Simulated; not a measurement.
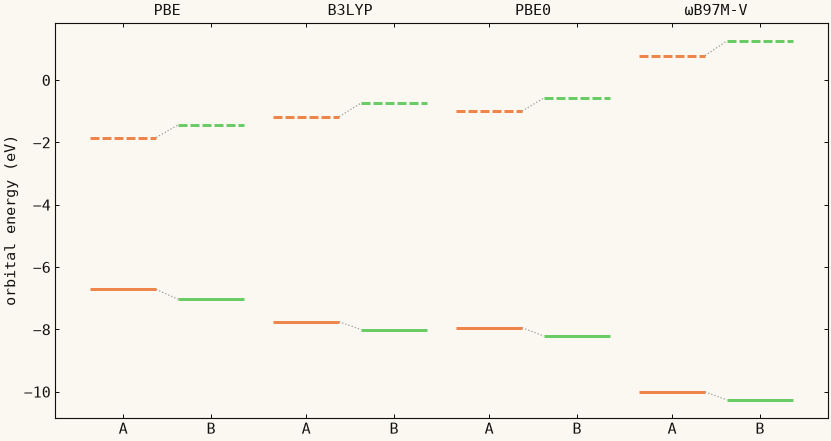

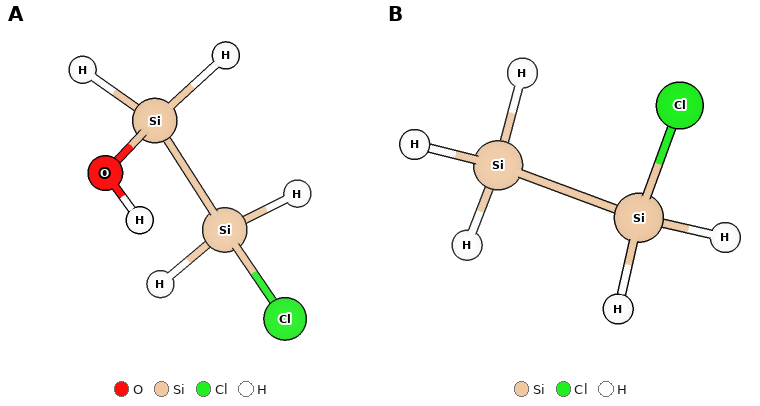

One change: A, Si₂H₅OCl (SMILES O[SiH2][SiH2]Cl), becomes B, Si₂H₅Cl (SMILES [SiH3][SiH2]Cl). OH on Si is replaced by H. HOMO (solid) and LUMO (dashed) computed in def2-TZVPP at PBE0-D4/def2-TZVP geometries, both minima by their frequencies, gas phase. Empty levels above zero depend strongly on the basis.

> What does the change do to HOMO and LUMO?

PBE: the HOMO falls by 0.32 eV, the LUMO rises by 0.40 eV, and the separation goes from 4.87 to 5.59 eV. B3LYP: the HOMO falls by 0.25 eV, the LUMO rises by 0.44 eV, and the separation goes from 6.58 to 7.27 eV. PBE0: the HOMO falls by 0.27 eV, the LUMO rises by 0.42 eV, and the separation goes from 6.95 to 7.64 eV. ωB97M-V: the HOMO falls by 0.26 eV, the LUMO rises by 0.47 eV, and the separation goes from 10.79 to 11.52 eV.

> Do the functionals agree on the effect?

They agree on the direction for both levels; the HOMO shift lies between −0.32 and −0.25 eV and the LUMO shift between 0.40 and 0.47 eV, while the separations themselves differ by up to 5.9 eV between functionals.

Note: one conformer of each flexible molecule.
